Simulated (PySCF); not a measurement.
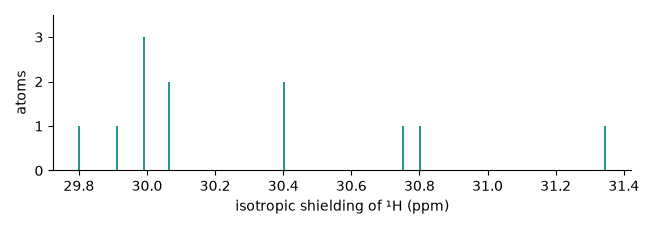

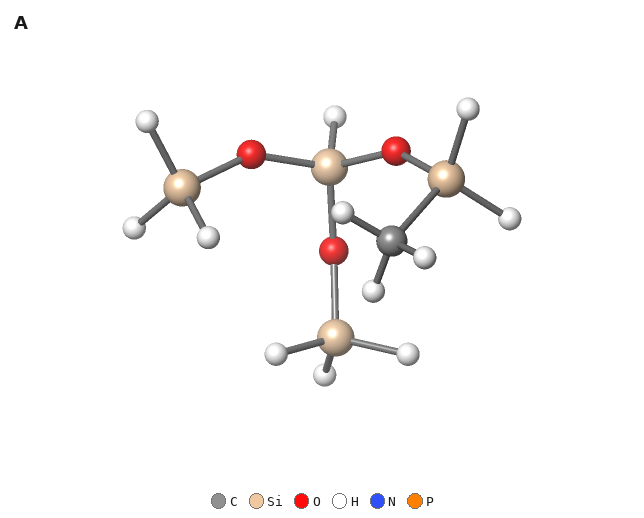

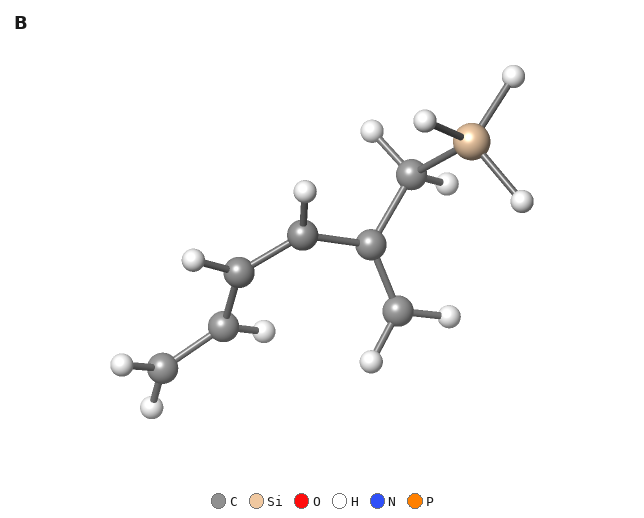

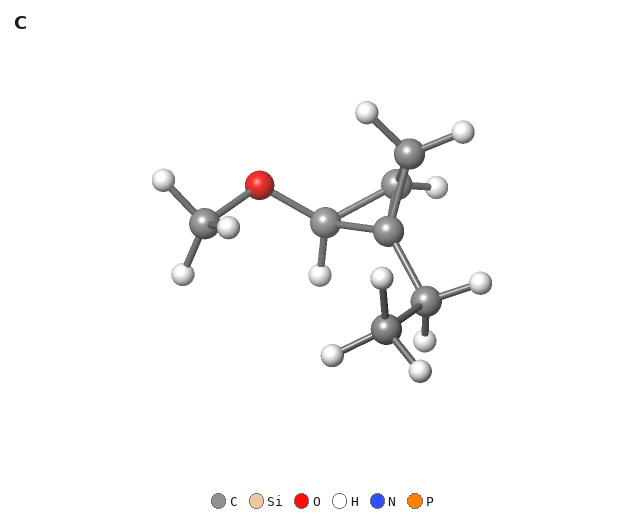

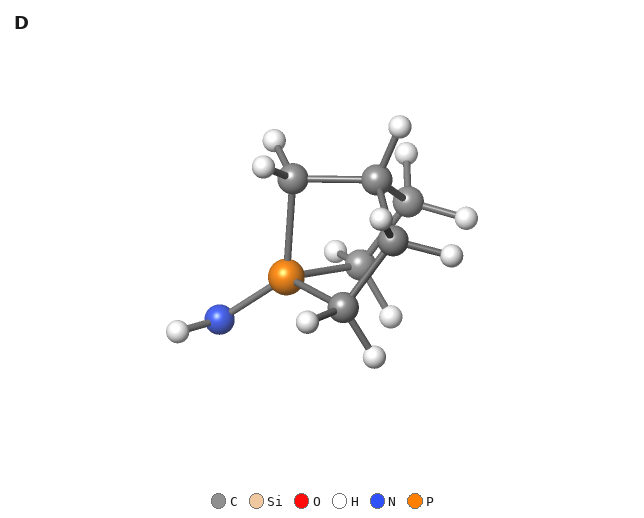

The sticks are computed shieldings of one of the molecules, for one fixed geometry (GFN2-xTB) with near-equal lines merged to their mean. Low shielding means a high chemical shift. Method: GIAO PBE0/pcSseg-1 NMR shielding, non-relativistic, gas phase (PySCF 2.14.0).

**Which molecule gives this pattern?**

D, `N=[P@]12CC[C@H](CC1)C2`. Its 12 H atoms give lines at 29.80, 29.91, 29.99 (3 atoms), 30.06 (2 atoms), 30.40 (2 atoms), 30.75, 30.80, 31.34 ppm.

The geometry is semi-empirical. Around P, Si such bond lengths and angles can be off by a tenth of an ångström or more and by several degrees, and values that hang on the shape move with them.

Time and hardware: 4 timed runs behind this (PBE0/pcSseg-1 NMR shielding; inputs of 20 atoms) took 51 to 98 s of wall time each, on one thread of Arm Neoverse N1. The hosts were shared with other jobs.
